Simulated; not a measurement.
**Molecular dynamics of Ge3Si (part 1 of 2)**

System: Ge3Si (4 atoms in the cell).
Method: DFT, r2SCAN, plane waves, PAW, no spin polarisation.

The structure was built on a prototype by a generator. The geometry comes from this level: r2SCAN. It belongs to a series of runs on one base structure; here: NVT, Nosé–Hoover thermostat at 1700 K. Figures and captions count atoms from 1; the log counts them from 0 in places.

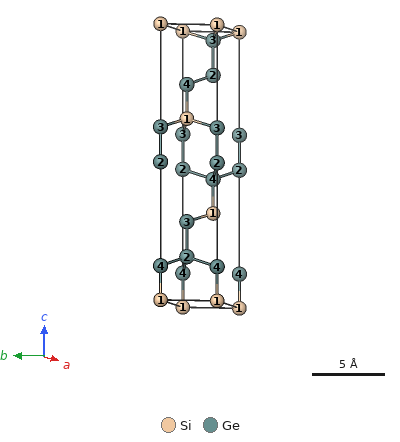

The starting structure (ball-and-stick view of the cell 3 times as large as that of the calculation, set on its symmetry axes, seen at an oblique angle; atoms are numbered from 1 in the order of the input). An atom can appear more than once, as a periodic image. Near neighbours in the periodic cell (some may lie outside the picture): Si has 4 Ge at 2.40 to 2.42 Å; Ge has 4 Ge at 2.44 to 2.46 Å; Ge has 1 Ge at 2.46 Å and 3 Si at 2.42 Å; Ge has 3 Ge at 2.44 Å and 1 Si at 2.40 Å.

**Input**
```yaml
crystal:
  lattice:
    - [1.9838896615, 1.1453992301, 6.4671925875]
    - [-1.9838896615, 1.1453992301, 6.4671925875]
    - [0.0, -2.2907984603, 6.4671925875]
  atoms:
    - { symbol: Si, position: [1.0000856422, 8.56422e-05, 8.56422e-05] }
    - { symbol: Ge, position: [0.5000462098, 0.5000462098, 0.5000462098] }
    - { symbol: Ge, position: [0.3734068851, 0.3734068851, 0.3734068851] }
    - { symbol: Ge, position: [0.8764612631, 0.8764612631, 0.8764612631] }
kpoints:
  mp_grid: { grid: [4, 4, 4] }
hamiltonian:
  xc: r2scan
scf:
  occupations: { method: fermi_dirac, width: 0.146 }
md:
  ensemble: nvt_nose_hoover
  temperature: 1700
  timestep: 2.0
  n_steps: 30
  initial_velocities: maxwell_boltzmann
  seed: 1623
```

Machine: 4 threads of Arm Neoverse V2, 24 GiB of memory available, shared host.

Launched with:
```bash
dft run input.yaml --threads 4 --pin off --max-ram 3686MiB --backend cpu --events-out ev --progress --plain --runs-dir out
```

**Output**
```
Warning: md: disabling space-group detection — thermal motion breaks the input geometry's symmetry, so no spatial operation reduces the k-mesh or symmetrises the density; time reversal is kept, so that k and −k are solved as one point where they differ and the mesh holds both, and exact exchange and, on two spinor components, a DFT+U term hold to it where the run has them: on two components no moment then forms, and a state that bears one, which a typed moment (crystal.atoms[].spin; refused beside efield: under a hybrid functional) reaches, can lie lower, under hf by electronvolts; crystal.symmetry.detect: false (a key that needs symmetry detection or time reversal refuses this as the deck is read) with time_reversal: false beside it drops time reversal too
basis.fft_grid_basis auto: the FFT boxes are laid along the combinations [[1, 0, -1], [0, 1, -1], [0, 0, 1]] of the cell's own vectors, 3.968, 3.968 and 6.861 Å long. The dense box has 30×30×54 points. Along the cell's own vectors, as sized, it would have 54×54×54, 3.24 times as many. Of the 6 symmetry operations that the crystal satisfies within crystal.symmetry.tolerance (time reversal apart; of a slab, those that keep its plane) the dense box along the cell's own vectors carries 6, and the one as laid loses 4 of those. basis.fft_grid_basis: typed keeps the cell's own vectors: state it where this run's energies or levels are differenced outside the engine with another run's, or held beside a run that keeps those vectors.
band count auto-derived: 29 (N_el = 46.0; filled up to band 23; 28 by the electrons, moments and atoms)
Engine: dft, aarch64-unknown-linux-gnu
Pseudopotentials: kind: paw
Pseudopotential: Si, paw, valence charge 4, recommended cutoff 500 eV (meta_gga), Si.paw
Pseudopotential: Ge, paw, valence charge 14, recommended cutoff 500 eV (meta_gga), Ge.paw
Functional definition: r2SCAN
  parameter k0 = 0.174
  parameter k1 = 0.065
  parameter a1 = 4.9479
  exchange = r2scan_x(k0 = k0, k1 = k1, a1 = a1)
  correlation = r2scan_c
Crystal: 4 atoms, lattice volume = 88.174 Å³
Basis set: ecut = 500 eV, 2243 PW (Γ), FFT grids on a1−a3, a2−a3, a3, exchange–correlation on 120×120×216 points (64 copies of the dense FFT grid, shifted against one another)
Bands: 29, of which v1, the nominal top of the filled ones, is band 23 counted from 1 (22 counted from 0)
Symmetry: 1 space group operations
k-points: 36 of 64 (time reversal used)
Non-local potential: Si, projectors of the file, l = 0: 2, l = 1: 2, l = 2: 2
Non-local potential: Ge, projectors of the file, l = 0: 2, l = 1: 2, l = 2: 3, l = 3: 1
PAW form: soft (Blöchl's): semilocal exchange-correlation on the pseudo side does not see the compensation charge
PAW frozen core: Si, regenerated for the run's functional (the file was generated under x = pbe(κ = 0.804, μ = 0.2195149727645171), c = pbe(β = 0.06672455060314922))
PAW frozen core: Ge, regenerated for the run's functional (the file was generated under x = pbe(κ = 0.804, μ = 0.2195149727645171), c = pbe(β = 0.06672455060314922))
PAW one-centre angular grid: Si, 302 points (default); XC on 160 Gauss nodes
PAW one-centre angular grid: Ge, 590 points (default); XC on 160 Gauss nodes
Initial density: superposition of atomic densities (neutral atoms: chi_scale 0, normalization atom), corrected by the library's trained network
Initial wavefunctions: pseudopotential atomic-orbital guess
Functional: x = r2scan, c = r2scan; τ floored in thin density (d = 2e-4 eV/Å³)
SCF iter   1: F=—  HF=-13547.507712 eV  |F-HF|=—  |Δ(HF+E_count)|=         —  Δρ=6.81e-3  dr2=2.60e-2  dr2_τ=1.28e-2  ethr=1.77e-3  ⟨swp⟩=6.2  Hψ=4403  notcnv=0
preconditioner: auto → Resta (q_TF=auto, 2.448 Å⁻¹)  ε∞=2.4  [insulator: Δε(μ)=0.635 eV  Ē_g=22.315 eV  σ=0.146 eV  W_gap=0.79  n_scr=28 (ndim 8)  ℏωp=26.8 eV  f_vac=0.031  D(μ)=0.17/eV (n_scr^D=0)  ε∞_Penn≈2.4]
SCF iter   2: F=—  HF=-13547.527785 eV  |F-HF|=—  |Δ(HF+E_count)|=   2.01e-2  Δρ=2.16e-3  dr2=2.52e-3  dr2_τ=5.62e-5  ethr=5.65e-5  ⟨swp⟩=2.0  Hψ=2355  notcnv=0  defer=3
SCF iter   3: F=—  HF=-13547.527606 eV  |F-HF|=—  |Δ(HF+E_count)|=   1.79e-4  Δρ=1.46e-3  dr2=9.57e-4  dr2_τ=9.20e-6  ethr=5.48e-6  ⟨swp⟩=2.0  Hψ=1581  notcnv=0  defer=3
SCF iter   4: F=—  HF=-13547.527688 eV  |F-HF|=—  |Δ(HF+E_count)|=   8.20e-5  Δρ=3.01e-4  dr2=5.27e-5  dr2_τ=3.00e-7  ethr=2.08e-6  ⟨swp⟩=1.4  Hψ=1058  notcnv=0  defer=3
SCF iter   5: F=—  HF=-13547.527697 eV  |F-HF|=—  |Δ(HF+E_count)|=   8.89e-6  Δρ=4.86e-5  dr2=1.76e-6  dr2_τ=2.04e-8  ethr=1.14e-7  ⟨swp⟩=2.4  Hψ=1681  notcnv=0  defer=3
SCF iter   6: F=—  HF=-13547.527698 eV  |F-HF|=—  |Δ(HF+E_count)|=   7.40e-7  Δρ=1.48e-5  dr2=2.07e-7  dr2_τ=2.85e-9  ethr=3.82e-9  ⟨swp⟩=2.0  Hψ=1872  notcnv=0  defer=3
SCF iter   7: F=—  HF=-13547.527698 eV  |F-HF|=—  |Δ(HF+E_count)|=   1.04e-7  Δρ=4.18e-6  dr2=1.60e-8  dr2_τ=3.20e-10  ethr=4.49e-10  ⟨swp⟩=2.0  Hψ=1859  notcnv=0  defer=3
SCF iter   8: F=-13547.527698 eV  HF=-13547.527698 eV  |F-HF|=3.58e-10  |Δ(HF+E_count)|=   8.68e-9  Δρ=1.04e-6  dr2=1.54e-9  dr2_τ=2.06e-11  ethr=8.70e-12  ⟨swp⟩=4.4  Hψ=3703  notcnv=0
SCF 1 converged in 8 iterations: F = -13547.527698 eV  dr2 = 1.54e-9
  greatest PAW one-centre occupation: 0.998 electrons in one spin orbital (limit 2), on the Ge atom at site 1 (counted from 0), in its partial waves of l = 2
md step     0: t =     0.00 fs  T =  1700.0 K  F+E_penalty+E_count = -13547.52769764 eV  E_kin = 0.659226 eV  conserved = -13546.86847164 eV  (8 SCF iters)
Initial density: handed on by an earlier stage of this run
Initial wavefunctions: those handed on with the density
iter 1 solved again at ethr=1.94e-6 eV; its pass at ethr=3.10e-3 eV (dr2=8.94e-4 eV) is discarded
SCF iter   1: F=—  HF=-13547.514550 eV  |F-HF|=—  |Δ(HF+E_count)|=         —  Δρ=1.39e-3  dr2=7.63e-4  dr2_τ=2.46e-3  ethr=1.94e-6  ⟨swp⟩=2.1  Hψ=6259  notcnv=0
preconditioner: auto → Resta (q_TF=auto, 2.448 Å⁻¹)  ε∞=2.5  [insulator: Δε(μ)=0.606 eV  Ē_g=22.140 eV  σ=0.146 eV  W_gap=0.76  n_scr=28 (ndim 8)  ℏωp=26.8 eV  f_vac=0.032  D(μ)=0.17/eV (n_scr^D=0)  ε∞_Penn≈2.5]
SCF iter   2: F=—  HF=-13547.518287 eV  |F-HF|=—  |Δ(HF+E_count)|=   3.74e-3  Δρ=7.90e-4  dr2=2.02e-4  dr2_τ=1.98e-6  ethr=1.66e-6  ⟨swp⟩=2.2  Hψ=1486  notcnv=0
SCF iter   3: F=—  HF=-13547.518379 eV  |F-HF|=—  |Δ(HF+E_count)|=   9.16e-5  Δρ=1.69e-4  dr2=1.76e-5  dr2_τ=2.23e-7  ethr=4.39e-7  ⟨swp⟩=2.4  Hψ=1444  notcnv=0
SCF iter   4: F=—  HF=-13547.518387 eV  |F-HF|=—  |Δ(HF+E_count)|=   8.36e-6  Δρ=3.63e-5  dr2=1.26e-6  dr2_τ=1.67e-8  ethr=3.82e-8  ⟨swp⟩=3.0  Hψ=2087  notcnv=0
SCF iter   5: F=—  HF=-13547.518390 eV  |F-HF|=—  |Δ(HF+E_count)|=   2.18e-6  Δρ=1.56e-5  dr2=1.28e-7  dr2_τ=1.19e-9  ethr=2.74e-9  ⟨swp⟩=2.0  Hψ=1873  notcnv=0
SCF iter   6: F=—  HF=-13547.518390 eV  |F-HF|=—  |Δ(HF+E_count)|=   5.04e-8  Δρ=4.72e-6  dr2=1.87e-8  dr2_τ=2.88e-10  ethr=2.79e-10  ⟨swp⟩=2.0  Hψ=1872  notcnv=0
SCF iter   7: F=-13547.518390 eV  HF=-13547.518390 eV  |F-HF|=9.17e-10  |Δ(HF+E_count)|=   1.51e-9  Δρ=1.21e-6  dr2=1.04e-9  dr2_τ=1.34e-11  ethr=8.70e-12  ⟨swp⟩=4.8  Hψ=3750  notcnv=0
SCF 2 converged in 7 iterations: F = -13547.518390 eV  dr2 = 1.04e-9
md step     1: t =     2.00 fs  T =  1676.1 K  F+E_penalty+E_count = -13547.51838959 eV  E_kin = 0.649954 eV  conserved = -13546.86843639 eV  (7 SCF iters)
[... from here on the SCF iterations and repeated set-up lines of each step are left out, up to the last step ...]
SCF 3 converged in 7 iterations: F = -13547.491299 eV  dr2 = 1.01e-9
md step     2: t =     4.00 fs  T =  1606.5 K  F+E_penalty+E_count = -13547.49129915 eV  E_kin = 0.622983 eV  conserved = -13546.86832635 eV  (7 SCF iters)
SCF 4 converged in 7 iterations: F = -13547.448170 eV  dr2 = 8.64e-10
md step     3: t =     6.00 fs  T =  1495.9 K  F+E_penalty+E_count = -13547.44817018 eV  E_kin = 0.580072 eV  conserved = -13546.86814577 eV  (7 SCF iters)
SCF 5 converged in 8 iterations: F = -13547.391849 eV  dr2 = 1.69e-9
md step     4: t =     8.00 fs  T =  1351.5 K  F+E_penalty+E_count = -13547.39184881 eV  E_kin = 0.524078 eV  conserved = -13546.86790524 eV  (8 SCF iters)
SCF 6 converged in 5 iterations: F = -13547.326110 eV  dr2 = 1.87e-9
md step     5: t =    10.00 fs  T =  1183.1 K  F+E_penalty+E_count = -13547.32611045 eV  E_kin = 0.458781 eV  conserved = -13546.86762249 eV  (5 SCF iters)
SCF 7 converged in 4 iterations: F = -13547.255377 eV  dr2 = 1.75e-9
md step     6: t =    12.00 fs  T =  1002.1 K  F+E_penalty+E_count = -13547.25537746 eV  E_kin = 0.388588 eV  conserved = -13546.86732155 eV  (4 SCF iters)
SCF 8 converged in 4 iterations: F = -13547.184346 eV  dr2 = 7.93e-10
md step     7: t =    14.00 fs  T =   820.5 K  F+E_penalty+E_count = -13547.18434569 eV  E_kin = 0.318164 eV  conserved = -13546.86702962 eV  (4 SCF iters)
SCF 9 converged in 4 iterations: F = -13547.117567 eV  dr2 = 3.95e-10
md step     8: t =    16.00 fs  T =   649.9 K  F+E_penalty+E_count = -13547.11756671 eV  E_kin = 0.252013 eV  conserved = -13546.86677272 eV  (4 SCF iters)
SCF 10 converged in 4 iterations: F = -13547.059045 eV  dr2 = 8.81e-10
md step     9: t =    18.00 fs  T =   500.5 K  F+E_penalty+E_count = -13547.05904521 eV  E_kin = 0.194093 eV  conserved = -13546.86657248 eV  (4 SCF iters)
SCF 11 converged in 7 iterations: F = -13547.011907 eV  dr2 = 6.17e-10
md step    10: t =    20.00 fs  T =   380.3 K  F+E_penalty+E_count = -13547.01190729 eV  E_kin = 0.147489 eV  conserved = -13546.86644296 eV  (7 SCF iters)
SCF 12 converged in 3 iterations: F = -13546.978182 eV  dr2 = 1.66e-9
md step    11: t =    22.00 fs  T =   294.5 K  F+E_penalty+E_count = -13546.97818158 eV  E_kin = 0.114208 eV  conserved = -13546.86638931 eV  (3 SCF iters)
SCF 13 converged in 3 iterations: F = -13546.958714 eV  dr2 = 5.87e-10
md step    12: t =    24.00 fs  T =   245.3 K  F+E_penalty+E_count = -13546.95871355 eV  E_kin = 0.095106 eV  conserved = -13546.86640823 eV  (3 SCF iters)
SCF 14 converged in 3 iterations: F = -13546.953210 eV  dr2 = 3.02e-10
md step    13: t =    26.00 fs  T =   231.9 K  F+E_penalty+E_count = -13546.95321029 eV  E_kin = 0.089928 eV  conserved = -13546.86648917 eV  (3 SCF iters)
SCF 15 converged in 3 iterations: F = -13546.960396 eV  dr2 = 3.72e-10
md step    14: t =    28.00 fs  T =   251.3 K  F+E_penalty+E_count = -13546.96039637 eV  E_kin = 0.097465 eV  conserved = -13546.86661646 eV  (3 SCF iters)
SCF 16 converged in 2 iterations: F = -13546.978249 eV  dr2 = 3.70e-9
md step    15: t =    30.00 fs  T =   298.6 K  F+E_penalty+E_count = -13546.97824878 eV  E_kin = 0.115784 eV  conserved = -13546.86677197 eV  (2 SCF iters)
SCF 17 converged in 3 iterations: F = -13547.004272 eV  dr2 = 1.74e-10
md step    16: t =    32.00 fs  T =   367.4 K  F+E_penalty+E_count = -13547.00427177 eV  E_kin = 0.142484 eV  conserved = -13546.86693783 eV  (3 SCF iters)
SCF 18 converged in 3 iterations: F = -13547.035771 eV  dr2 = 5.15e-10
md step    17: t =    34.00 fs  T =   451.2 K  F+E_penalty+E_count = -13547.03577085 eV  E_kin = 0.174964 eV  conserved = -13546.86709861 eV  (3 SCF iters)
SCF 19 converged in 2 iterations: F = -13547.070093 eV  dr2 = 3.45e-9
md step    18: t =    36.00 fs  T =   543.2 K  F+E_penalty+E_count = -13547.07009320 eV  E_kin = 0.210652 eV  conserved = -13546.86724261 eV  (2 SCF iters)
SCF 20 converged in 3 iterations: F = -13547.104815 eV  dr2 = 3.10e-10
md step    19: t =    38.00 fs  T =   637.4 K  F+E_penalty+E_count = -13547.10481547 eV  E_kin = 0.247184 eV  conserved = -13546.86736189 eV  (3 SCF iters)
SCF 21 converged in 7 iterations: F = -13547.137874 eV  dr2 = 3.12e-10
md step    20: t =    40.00 fs  T =   728.6 K  F+E_penalty+E_count = -13547.13787406 eV  E_kin = 0.282532 eV  conserved = -13546.86745195 eV  (7 SCF iters)
SCF 22 converged in 3 iterations: F = -13547.167643 eV  dr2 = 4.92e-10
md step    21: t =    42.00 fs  T =   812.5 K  F+E_penalty+E_count = -13547.16764327 eV  E_kin = 0.315084 eV  conserved = -13546.86751116 eV  (3 SCF iters)
SCF 23 converged in 2 iterations: F = -13547.192971 eV  dr2 = 1.60e-9
md step    22: t =    44.00 fs  T =   886.3 K  F+E_penalty+E_count = -13547.19297106 eV  E_kin = 0.343678 eV  conserved = -13546.86753977 eV  (2 SCF iters)
SCF 24 converged in 3 iterations: F = -13547.213183 eV  dr2 = 2.29e-9
md step    23: t =    46.00 fs  T =   948.0 K  F+E_penalty+E_count = -13547.21318257 eV  E_kin = 0.367612 eV  conserved = -13546.86753957 eV  (3 SCF iters)
SCF 25 converged in 3 iterations: F = -13547.228060 eV  dr2 = 3.26e-9
md step    24: t =    48.00 fs  T =   997.0 K  F+E_penalty+E_count = -13547.22806016 eV  E_kin = 0.386630 eV  conserved = -13546.86751341 eV  (3 SCF iters)
SCF 26 converged in 3 iterations: F = -13547.237806 eV  dr2 = 1.49e-9
md step    25: t =    50.00 fs  T =  1033.8 K  F+E_penalty+E_count = -13547.23780611 eV  E_kin = 0.400886 eV  conserved = -13546.86746473 eV  (3 SCF iters)
SCF 27 converged in 3 iterations: F = -13547.242990 eV  dr2 = 3.83e-9
md step    26: t =    52.00 fs  T =  1059.6 K  F+E_penalty+E_count = -13547.24299047 eV  E_kin = 0.410904 eV  conserved = -13546.86739811 eV  (3 SCF iters)
SCF 28 converged in 3 iterations: F = -13547.244484 eV  dr2 = 2.97e-9
md step    27: t =    54.00 fs  T =  1076.7 K  F+E_penalty+E_count = -13547.24448396 eV  E_kin = 0.417509 eV  conserved = -13546.86731938 eV  (3 SCF iters)
SCF 29 converged in 3 iterations: F = -13547.243373 eV  dr2 = 2.09e-9
md step    28: t =    56.00 fs  T =  1087.6 K  F+E_penalty+E_count = -13547.24337317 eV  E_kin = 0.421751 eV  conserved = -13546.86723511 eV  (3 SCF iters)
SCF 30 converged in 3 iterations: F = -13547.240856 eV  dr2 = 3.86e-9
md step    29: t =    58.00 fs  T =  1095.5 K  F+E_penalty+E_count = -13547.24085625 eV  E_kin = 0.424800 eV  conserved = -13546.86715288 eV  (3 SCF iters)
iter 1 solved again at ethr=1.34e-6 eV; its pass at ethr=3.10e-3 eV (dr2=6.17e-4 eV) is discarded
SCF iter   1: F=—  HF=-13547.235324 eV  |F-HF|=—  |Δ(HF+E_count)|=         —  Δρ=1.08e-3  dr2=4.49e-4  dr2_τ=1.85e-3  ethr=1.34e-6  ⟨swp⟩=2.1  Hψ=5924  notcnv=0
preconditioner: auto → Kerker (q_TF=auto, 2.448 Å⁻¹)  [metal: Δε(μ)=0.145 eV  Ē_g=22.093 eV  σ=0.146 eV  W_gap=0.23  n_scr=28 (ndim 8)  ℏωp=26.8 eV  f_vac=0.029  D(μ)=0.39/eV (n_scr^D=0)]
SCF iter   2: F=—  HF=-13547.238075 eV  |F-HF|=—  |Δ(HF+E_count)|=   2.75e-3  Δρ=6.59e-4  dr2=1.62e-4  dr2_τ=1.16e-6  ethr=9.76e-7  ⟨swp⟩=3.0  Hψ=2092  notcnv=0
SCF iter   3: F=—  HF=-13547.238115 eV  |F-HF|=—  |Δ(HF+E_count)|=   3.99e-5  Δρ=9.57e-5  dr2=9.22e-6  dr2_τ=1.74e-7  ethr=3.53e-7  ⟨swp⟩=2.9  Hψ=1733  notcnv=0
SCF iter   4: F=—  HF=-13547.238119 eV  |F-HF|=—  |Δ(HF+E_count)|=   3.66e-6  Δρ=3.31e-5  dr2=9.65e-7  dr2_τ=7.00e-9  ethr=2.00e-8  ⟨swp⟩=2.1  Hψ=1243  notcnv=0
SCF iter   5: F=—  HF=-13547.238120 eV  |F-HF|=—  |Δ(HF+E_count)|=   1.12e-6  Δρ=1.26e-5  dr2=1.59e-7  dr2_τ=1.58e-9  ethr=2.10e-9  ⟨swp⟩=2.0  Hψ=1874  notcnv=0
SCF iter   6: F=—  HF=-13547.238120 eV  |F-HF|=—  |Δ(HF+E_count)|=   7.91e-8  Δρ=6.35e-6  dr2=5.15e-8  dr2_τ=2.42e-10  ethr=3.46e-10  ⟨swp⟩=2.0  Hψ=1874  notcnv=0
SCF iter   7: F=-13547.238120 eV  HF=-13547.238120 eV  |F-HF|=8.95e-10  |Δ(HF+E_count)|=   1.42e-8  Δρ=1.52e-6  dr2=3.75e-9  dr2_τ=3.49e-11  ethr=8.70e-12  ⟨swp⟩=3.0  Hψ=4185  notcnv=0
SCF 31 converged in 7 iterations: F = -13547.238120 eV  dr2 = 3.75e-9
md step    30: t =    60.00 fs  T =  1103.3 K  F+E_penalty+E_count = -13547.23811984 eV  E_kin = 0.427832 eV  conserved = -13546.86708112 eV  (7 SCF iters)
iter 1 solved again at ethr=8.15e-12 eV; its pass at ethr=3.10e-3 eV (dr2=3.75e-9 eV) is discarded
SCF iter   1: F=—  HF=-13547.238120 eV  |F-HF|=—  |Δ(HF+E_count)|=         —  Δρ=1.52e-6  dr2=3.75e-9  dr2_τ=3.49e-11  ethr=8.15e-12  ⟨swp⟩=1.2  Hψ=4302  notcnv=0
preconditioner: auto → Kerker (q_TF=auto, 2.448 Å⁻¹)  [metal: Δε(μ)=0.150 eV  Ē_g=22.093 eV  σ=0.146 eV  W_gap=0.24  n_scr=28 (ndim 8)  ℏωp=26.8 eV  f_vac=0.029  D(μ)=0.38/eV (n_scr^D=0)]
SCF iter   2: F=-13547.238120 eV  HF=-13547.238120 eV  |F-HF|=3.17e-10  |Δ(HF+E_count)|=  9.46e-10  Δρ=1.13e-6  dr2=2.34e-9  dr2_τ=8.40e-12  ethr=8.15e-12  ⟨swp⟩=3.0  Hψ=2852  notcnv=0
SCF 32 converged in 2 iterations: F = -13547.238120 eV  dr2 = 2.34e-9
```

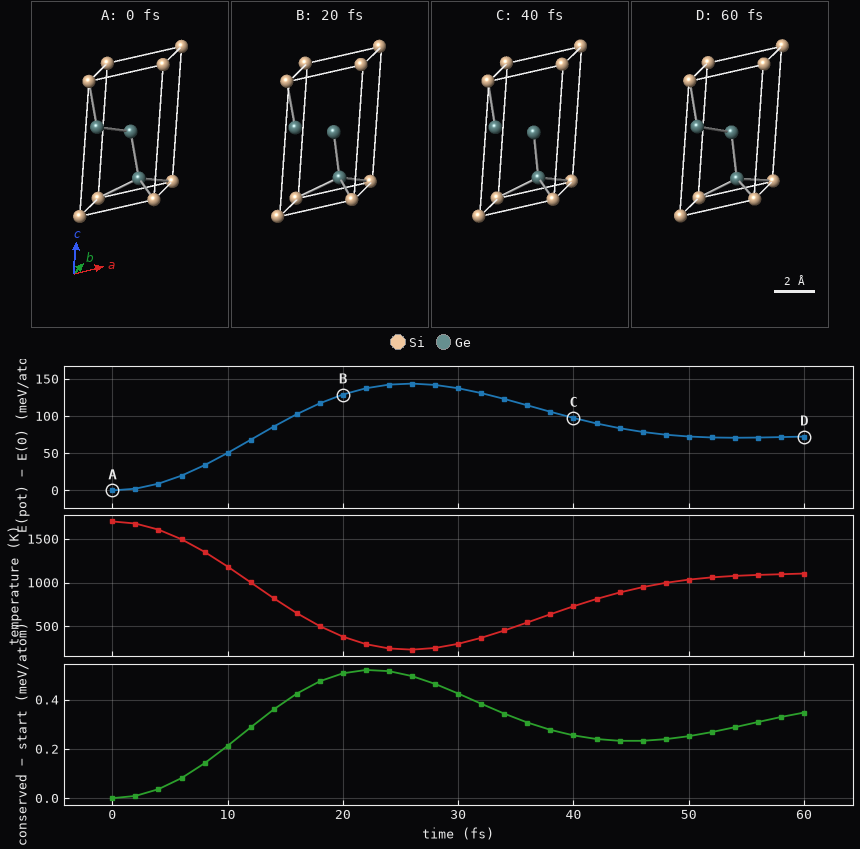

Frames of the molecular dynamics (ball-and-stick, reduced simulation cell, seen slightly off an axis) above the curves, on which the letters mark them. The trajectory kept here has 31 frames over 60 fs. The temperature starts at 1700 K, ranges from 232 to 1700 K and averages 820 K over the second half. The potential energy ends 72.4 meV/atom above its first value. The conserved quantity stays within 0.52 meV/atom. With the common drift removed, the root-mean-square displacement is 0.11 Å.

```
SCF converged after 2 iterations
Free energy (F): -13547.238120 eV
Harris-Foulkes:  -13547.238120 eV  (|F-HF|=3.17e-10)
Internal energy: -13547.208549 eV  (E = F + TS)
E sigma→0 (E₀):  -13547.223335 eV
Entropy (-TS):   -0.029570 eV (-7.393 meV/atom)
Fermi energy:    8.258271 eV
--- Per-component energies (eV) ---
  E_band       = -483.507019
  E_kinetic    = 374.078434
  E_local      = -7874.493397  (includes V_loc(G=0)·N_el)
  E_nonlocal   = 1285.621514
  E_hartree    = 3476.162981
  E_xc         = -258.895500
  E_vxc        = -253.587343  (∫ρ·V_xc dr)
  E_paw        = -6622.561105  (= ΣΔE_a)
  E_vpaw       = -980.835722  (= ΣTr[D̂ρ^β])
  E_aug_tail   = 0.000046  (compensation charges beyond the density's cutoff)
  E_vtau       = 13.383447  (kinetic-family band-sum trace: ∫τ·v_τ [+ j·A + Jᵃ·Aᵃ] dr)
  E_ewald      = -3923.787794
  E_core_change = -3.333730  (= ΣΔE_core)
  E_smearing   = -0.029570  (= −TS)
  E_closure    = -0.000000  (closes the sum)
  Σ components = -13547.238120   (vs F -13547.238120, Δ=0.00e0)
--- Forces (eV/Å), atoms counted from 1 ---
  atom   1  Si     1.07608834    -1.33755218    -0.01419385
  atom   2  Ge     1.25777910     0.33464094     0.75950522
  atom   3  Ge    -0.98626451     1.40192858    -0.04349306
  atom   4  Ge    -1.34760376    -0.39901704    -0.70181939
  max |Σ_I F_I| component: 1.09e-6 eV/Å
--- MD trajectory: 30 steps, t = 0.0 → 60.0 fs ---
  final state: T = 1103.3 K   F+E_penalty+E_count = -13547.23811984 eV   E_kin = 0.427832 eV
  conserved energy: peak-to-peak 2.082e-3 eV (5.206e-4 eV/atom) over 60.0 fs
```

Time and hardware: the r2SCAN dynamics run behind this (4 atoms in its input) took 93 s of wall time on 4 threads of Arm Neoverse V2. The machine was shared, and the program was a development build.
